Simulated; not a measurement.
CH5FOSi···H2

```xyz
11

Si   -0.9736    0.5018    0.7688
F     0.2219    1.6082    0.2703
O    -0.9302   -0.9201   -0.1723
C     0.0869   -1.9547   -0.1298
H    -2.3069    1.1117    0.5184
H    -0.6582    0.1856    2.2025
H     1.5699    2.8784   -1.2954
H     1.9817    3.2671   -1.7787
H    -0.3585   -2.8572   -0.5519
H     0.4129   -2.1592    0.9000
H     0.9542   -1.6616   -0.7320
```

The calculation used UKS B3LYP/6-31G.

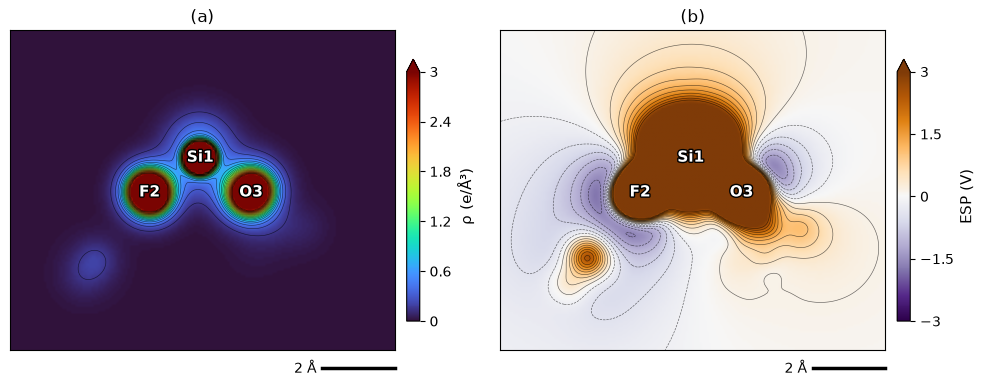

Figure 1. (a) electron density; (b) electrostatic potential on the plane of atoms F2, Si1 and O3.

Question: What do the fields say about this system?

Answer: The plane passes through Si, F and O nuclei. Si–F (1.70 Å): ρ at the midpoint is about 0.77 e/Å³. Si–O (1.71 Å): ρ at the midpoint is about 0.86 e/Å³. Outside the dense part of the complex the potential is most negative (−1.8 V) near F2.

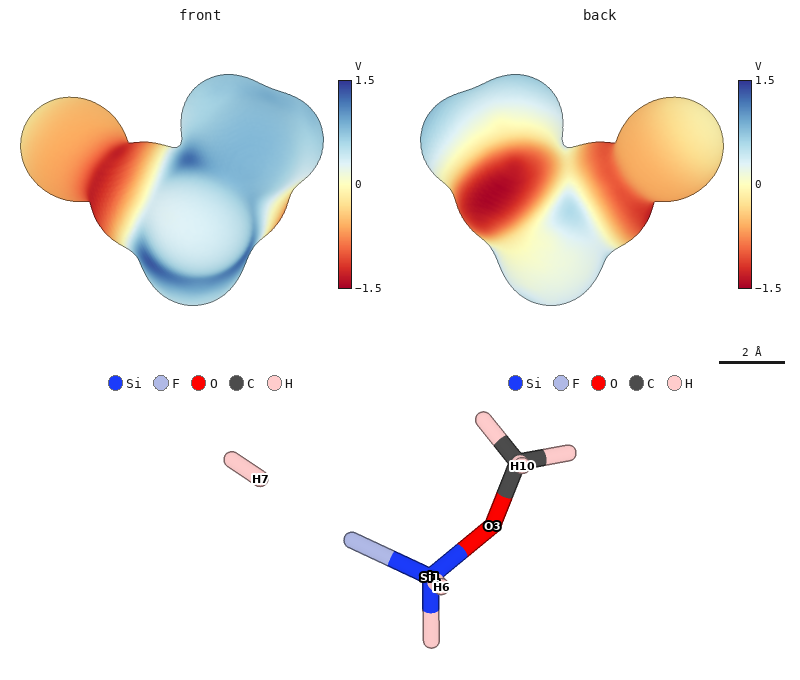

Figure 2. The electrostatic potential painted on the density surface at 0.001 e/bohr³, seen from the front and from behind; the colour scale runs from red (negative) to blue (positive). The bare structure is drawn below in the same view.

Question: Where is the surface potential most negative and most positive?

Answer: The most negative region (about −1.4 V, or −32 kcal/mol for a unit charge) lies over O3, the most positive (about +1.2 V, or +28 kcal/mol for a unit charge) over Si1. O3 is a likely acceptor of a hydrogen bond.

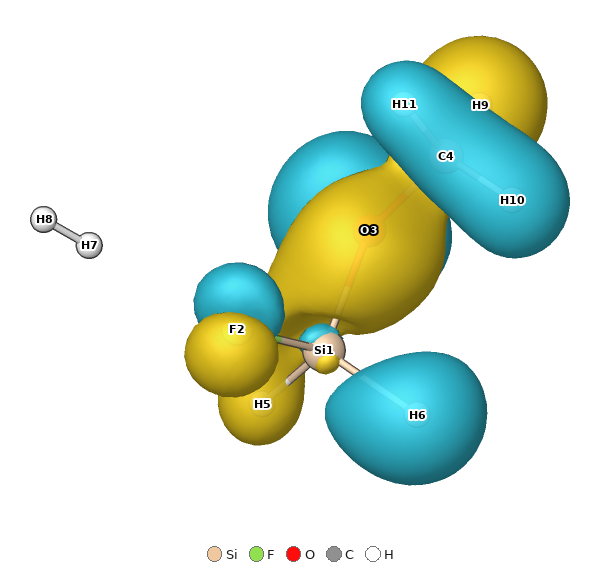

Figure 3. The HOMO−1 at ±0.08 Å⁻³ᐟ² (yellow and cyan are the two phases), seen at a tilt.

Question: Describe this orbital and give its energy.

Answer: It lies mainly on O3 (about 60 %), C4 (about 10 %) and Si1 (about 10 %). Its energy is −8.49 eV.

The B3LYP/6-31G relaxation behind this (11 atoms in its input) took 56 s of wall time on one thread of Intel Xeon 6975P-C (Granite Rapids), with a peak memory of 0.19 GiB. Command: `dft run input.yaml --threads 1 --pin off --max-ram 2048MiB --backend cpu --events-out ev --progress --plain --runs-dir out`. The host was shared with other jobs. The program was a development build.
